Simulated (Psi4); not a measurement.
GaH2F: field calculation

GaH2F, computed with HF/CBS, RHF, in an applied electric field (Psi4 1.11).

The run did not end well. The geometry comes from this level: GFN2-xTB.

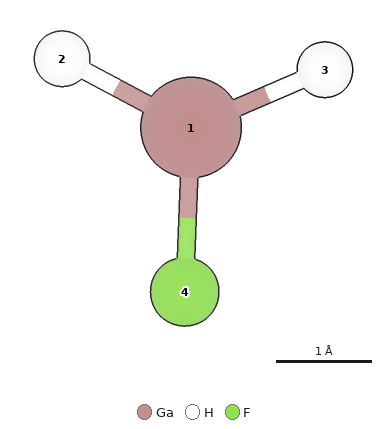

The structure (ball-and-stick view, seen on its broad side; atoms are numbered from 1 in the order of the input). Sticks mark near contacts.

**Input (job.py)**
```python
import psi4

psi4.set_memory(1600000000)
psi4.set_num_threads(1)
psi4.core.set_output_file('fgah2.out', False)

with open('fgah2.xyz') as f:
    atoms = ''.join(f.readlines()[2:])
geom = psi4.geometry('0 1\n' + atoms + 'symmetry c1\nno_reorient\nno_com')

options = {'reference': 'rhf', 'scf_type': 'df', 'freeze_core': True, 'perturb_h': True, 'perturb_with': 'dipole', 'perturb_dipole': [0.0, 0.0, 0.002], 'damping_percentage': 60, 'maxiter': 50}
psi4.set_options(options)

result, w = psi4.energy('scf/cc-pv[tq]z', molecule=geom, return_wfn=True)
print(f'scf/cc-pv[tq]z energy: {result:.10f} Eh')
```

**File fgah2.xyz**
```
4
FGaH2
Ga     0.051230     0.085260     0.000790
H      1.586900    -0.059960     0.013870
H     -0.797470     1.373580    -0.018980
F     -0.840670    -1.398880     0.004310
```

Run as:
```bash
python job.py
```

**The program's output**
```
//>>>>>>>>>>>>>>>>>>>>>>>>>>>>>>>>>>>//
  //          CBS Computations         //
  //<<<<<<<<<<<<<<<<<<<<<<<<<<<<<<<<<<<//
```

**What the run reported**

```csv
quantity,value
outcome,not converged
hardware,"1 thread of Intel Xeon (Sapphire Rapids), 16 GiB of memory available, shared host"
wall time,12 s
peak memory,0.71 GiB
```

**Diagnosis**

Settings chosen away from the usual ones: damping_percentage set to 60. The run did not converge: “psi4.driver.p4util.exceptions.SCFConvergenceError: Could not converge SCF iterations in 50 iterations.” Its last values are not results.
